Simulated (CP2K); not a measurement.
# BSnSiNH7F (SMILES N[SiH]([SnH3])BF), run twice

Wanted: energy and gradient of BSnSiNH7F, MNDO.

The calculation is run with CP2K 2026.2.

### Step 1. The structure to begin with

BSnSiNH7F: 12 atoms, total charge 0, spin state singlet. SMILES: `N[SiH]([SnH3])BF`. The shape comes from a force field and isn't a relaxed structure. This is one conformer, not always the lowest.

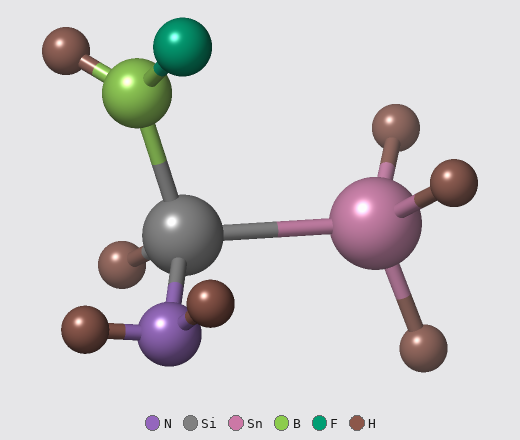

Viewed from a chosen angle; nitrogen purple, silicon grey, tin pink, boron green, fluorine teal, hydrogen brown.

### Step 2. Try one

Input file gas.inp:

```
&FORCE_EVAL
    METHOD QS
    &DFT
        CHARGE 0
        MULTIPLICITY 1
        &QS
            METHOD MNDO
            EPS_DEFAULT 1.0E-10
            &SE
                &COULOMB
                    CUTOFF [angstrom] 50
                    RC_RANGE [angstrom] 0
                &END
                &EXCHANGE
                    CUTOFF [angstrom] 50
                    RC_RANGE [angstrom] 0
                &END
            &END
        &END
        &POISSON
            PERIODIC NONE
            POISSON_SOLVER ANALYTIC
        &END
        &SCF
            SCF_GUESS ATOMIC
            EPS_SCF 1.0E-07
            MAX_SCF 93
            ADDED_MOS 4
            &DIAGONALIZATION
                ALGORITHM STANDARD
            &END
            &MIXING
                METHOD DIRECT_P_MIXING
                ALPHA 0.4
            &END
        &END
        &PRINT
            &MOMENTS
                PERIODIC F
                REFERENCE COM
                MAX_MOMENT 1
            &END
            &MO ON
                ENERGIES T
                OCCUPATION_NUMBERS T
                NDIGITS 6
                &EACH
                    QS_SCF 0
                &END
                ADD_LAST NUMERIC
            &END
            &HIRSHFELD OFF
            &END
        &END
    &END
    &SUBSYS
        &CELL
            ABC [angstrom] 13.6 12.8 12.7
            PERIODIC NONE
        &END
        &COORD
            N      5.800950     8.776800     6.081900
            Si     6.266550     5.938500     5.556200
            Sn     8.075350     5.710700     7.240900
            B      6.149250     7.823200     5.078500
            F      5.750950     8.776800     6.081900
            H      3.992450     5.519200     5.542100
            H      4.546450     5.932800     7.082000
            H      6.647650     5.180600     4.349600
            H      7.700650     6.658800     8.720100
            H      9.607550     6.309900     6.597100
            H      8.279850     4.023200     7.709600
            H      6.247850     8.164600     3.979900
        &END
    &END
    &PRINT
        &FORCES ON
        &END
    &END
&END

&GLOBAL
    PROJECT gas
    RUN_TYPE ENERGY_FORCE
    PRINT_LEVEL MEDIUM
&END
```

Launch:

```sh
OMP_NUM_THREADS=1 cp2k.psmp -i gas.inp -o gas.out
```

What it wrote:

```text
CP2K| version string:                                       CP2K version 2026.2
[...]
 GLOBAL| Method name                                                        CP2K
[...]
 GLOBAL| Run type                                                   ENERGY_FORCE
[...]
                             - Atoms:                                         12
[...]
                             - Spherical basis functions:                     27
[...]
 *** WARNING in particle_methods.F:720 :: The distance between the atoms 1 ***
 *** and 5 is only 0.050 angstrom and thus smaller than the threshold of   ***
 *** 0.500 angstrom                                                        ***
[...]
 Number of electrons:                                                         30
[...]
     1 P_Mix/Diag. 0.40E+00    0.0     1.08432070         1.9457986051  1.95E+00
[...]
    33 DIIS/Diag.  0.74E-07    0.0     0.00000008        -8.4120067936 -4.97E-14
  *** SCF run converged in    33 steps ***
  Core-core repulsion energy [eV]:                           3080.03922001503770
  Core Hamiltonian energy [eV]:                             -1583.33337717631548
  Two-electron integral energy [eV]:                        -3451.21637740805591
  Electronic energy [eV]:                                   -3308.94156588034321
  Total energy [eV]:                                         -228.90234586530536
  Atomic reference energy [eV]:                              1037.32380535869379
  Heat of formation [kcal/mol]:                             18642.64321203403233
[...]
 SE_DIPOLE| Moment [Debye]          4.12048240      -7.55237132      -2.80064648
 SE_DIPOLE| Derivative [a.u.]       0.00000000       0.00000000       0.00000000
 ENERGY| Total FORCE_EVAL ( QS ) energy [hartree]             -8.412006793625750
 FORCES| Atomic forces [hartree/bohr]
 FORCES|   Atom     x               y               z               |f|
 FORCES|      1  5.49923950E+01  2.09527206E-01  2.17339603E-01   5.49932237E+01
 FORCES|      2 -8.16371441E-03  5.71883408E-02 -7.74258355E-02   9.66018249E-02
 FORCES|      3  1.08315483E-02 -7.33753735E-03  2.46477845E-02   2.79047518E-02
 FORCES|      4  8.99148087E-02 -3.63822683E-01 -2.67011294E-01   4.60159373E-01
 FORCES|      5 -5.51085293E+01  1.10609753E-01  1.07323552E-01   5.51087448E+01
 FORCES|      6  5.28006697E-02  2.02676685E-02  4.08458018E-02   6.97643794E-02
 FORCES|      7 -6.02506302E-03 -9.02581761E-03 -4.37566342E-02   4.50822560E-02
 FORCES|      8 -1.17710807E-02  2.28814614E-03  3.39153747E-02   3.59728592E-02
 FORCES|      9  1.66473284E-02 -2.81650682E-02 -3.88926161E-02   5.08236185E-02
 FORCES|     10 -3.78459854E-02 -1.72776466E-02  2.25135898E-02   4.73043064E-02
 FORCES|     11  9.53073492E-04  4.59367418E-02 -7.13871548E-03   4.64978909E-02
 FORCES|     12  8.79270042E-03 -2.01891033E-02 -1.23606103E-02   2.52526466E-02
 FORCES| Sum     1.69309011E-14  1.04083409E-15  3.71230824E-16
[...]
```

Run time: 0.46 s. Hardware: 1 thread of Arm Neoverse N1, shared host; peak memory 0.14 GiB.

### Step 3. Reading the log

The program ended normally, but the settings are unsound, so its numbers aren't properties of the molecule.

What is wrong: two atoms lie on top of or far too near each other. As the program read them, the closest atoms are 0.05 Å apart, against 1.07 Å in the sound input.

### Step 4. Try two

Input file run.inp:

```
&FORCE_EVAL
    METHOD QUICKSTEP
    &DFT
        CHARGE 0
        MULTIPLICITY 1
        &QS
            METHOD MNDO
            EPS_DEFAULT 1.0E-14
            &SE
                &COULOMB
                    CUTOFF [angstrom] 50
                    RC_RANGE [angstrom] 0
                &END COULOMB
                &EXCHANGE
                    CUTOFF [angstrom] 50
                    RC_RANGE [angstrom] 0
                &END EXCHANGE
            &END SE
        &END QS
        &POISSON
            PERIODIC NONE
            POISSON_SOLVER ANALYTIC
        &END POISSON
        # self-consistent field
        &SCF
            SCF_GUESS ATOMIC
            EPS_SCF 1.0E-07
            MAX_SCF 100
            ADDED_MOS 4
            &DIAGONALIZATION
                ALGORITHM STANDARD
            &END DIAGONALIZATION
            &MIXING
                METHOD DIRECT_P_MIXING
                ALPHA 0.4
            &END MIXING
        &END SCF
        &PRINT
            &MOMENTS
                PERIODIC F
                REFERENCE COM
                MAX_MOMENT 1
            &END MOMENTS
            &MO ON
                ENERGIES T
                OCCUPATION_NUMBERS T
                NDIGITS 6
                &EACH
                    QS_SCF 0
                &END EACH
                ADD_LAST NUMERIC
            &END MO
            &HIRSHFELD OFF
            &END HIRSHFELD
        &END PRINT
    &END DFT
    &SUBSYS
        &CELL
            ABC [angstrom] 13.6 12.8 12.7
            PERIODIC NONE
        &END CELL
        &COORD
            N      4.787850     5.284500     6.264400
            Si     6.266550     5.938500     5.556200
            Sn     8.075350     5.710700     7.240900
            B      6.149250     7.823200     5.078500
            F      5.750950     8.776800     6.081900
            H      3.992450     5.519200     5.542100
            H      4.546450     5.932800     7.082000
            H      6.647650     5.180600     4.349600
            H      7.700650     6.658800     8.720100
            H      9.607550     6.309900     6.597100
            H      8.279850     4.023200     7.709600
            H      6.247850     8.164600     3.979900
        &END COORD
    &END SUBSYS
    &PRINT
        &FORCES ON
        &END FORCES
    &END PRINT
&END FORCE_EVAL
&GLOBAL
    PROJECT_NAME run
    RUN_TYPE ENERGY_FORCE
    PRINT_LEVEL MEDIUM
&END GLOBAL
```

Launch:

```sh
OMP_NUM_THREADS=1 cp2k.psmp -i run.inp -o run.out
```

What it wrote:

```text
CP2K| version string:                                       CP2K version 2026.2
[...]
 GLOBAL| Method name                                                        CP2K
[...]
 GLOBAL| Run type                                                   ENERGY_FORCE
[...]
                             - Atoms:                                         12
[...]
                             - Spherical basis functions:                     27
[...]
 Number of electrons:                                                         30
[...]
     1 P_Mix/Diag. 0.40E+00    0.0     0.84448056       -31.6187637074 -3.16E+01
[...]
    23 DIIS/Diag.  0.40E-07    0.0     0.00000007       -38.1620929728 -1.07E-13
  *** SCF run converged in    23 steps ***
  Core-core repulsion energy [eV]:                           1848.12721175384422
  Core Hamiltonian energy [eV]:                             -1649.87855107344058
  Two-electron integral energy [eV]:                        -2473.38404266504403
  Electronic energy [eV]:                                   -2886.57057240596259
  Total energy [eV]:                                        -1038.44336065211860
  Atomic reference energy [eV]:                              1037.32380535869379
  Heat of formation [kcal/mol]:                               -25.81756043999727
[...]
 SE_DIPOLE| Moment [Debye]          1.07101458      -0.07344796       1.91619968
 SE_DIPOLE| Derivative [a.u.]       0.00000000       0.00000000       0.00000000
 ENERGY| Total FORCE_EVAL ( QS ) energy [hartree]            -38.162092972787860
 FORCES| Atomic forces [hartree/bohr]
 FORCES|   Atom     x               y               z               |f|
 FORCES|      1 -5.18454646E-02  7.21675485E-02 -1.93465749E-02   9.09417243E-02
 FORCES|      2  2.18761807E-02 -2.66981321E-02 -1.42284761E-02   3.73337257E-02
 FORCES|      3  2.25131930E-02  4.53666288E-04  2.37394918E-02   3.27202253E-02
 FORCES|      4 -4.76740138E-02  6.25669046E-02  1.05922437E-01   1.31935559E-01
 FORCES|      5  3.95389443E-02 -7.76033319E-02 -1.05030695E-01   1.36444319E-01
 FORCES|      6  4.35685926E-02 -2.30951833E-02  4.73909379E-02   6.83923296E-02
 FORCES|      7  6.08724677E-03 -3.97641197E-02 -3.43406939E-02   5.28916160E-02
 FORCES|      8 -1.10513536E-02  1.56186563E-02  2.64766005E-02   3.26662703E-02
 FORCES|      9  1.46739712E-02 -2.88843682E-02 -4.08761090E-02   5.21583018E-02
 FORCES|     10 -3.84422689E-02 -1.72913623E-02  2.07642242E-02   4.69888525E-02
 FORCES|     11 -1.57214909E-03  4.54818131E-02 -9.58467452E-03   4.65073431E-02
 FORCES|     12  2.32712143E-03  1.70479088E-02 -8.86467983E-04   1.72288280E-02
 FORCES| Sum    -2.91433544E-16  1.29063427E-15  1.83880688E-16
[...]
```

It took 0.44 s on 1 thread of Arm Neoverse N1, shared host; peak memory 0.14 GiB.

### Step 5. What came out

At MNDO:

| quantity | value |
| --- | --- |
| total energy | -38.16209 Eh |
| dipole moment | 2.20 D |
| HOMO energy | -10.15 eV |
| LUMO energy | -1.32 eV |
| HOMO–LUMO gap | 8.83 eV |
| heat of formation at this unrelaxed shape | -25.8 kcal/mol |
| largest force on an atom | 7.016 eV/Å |

What this shows: The first attempt's energy was +809.541 eV off this one. Mulliken charges run from -0.51 on N1 to +1.33 on Si2. The largest force is 7.02 eV/Å: the shape isn't a stationary point for this species at this level.
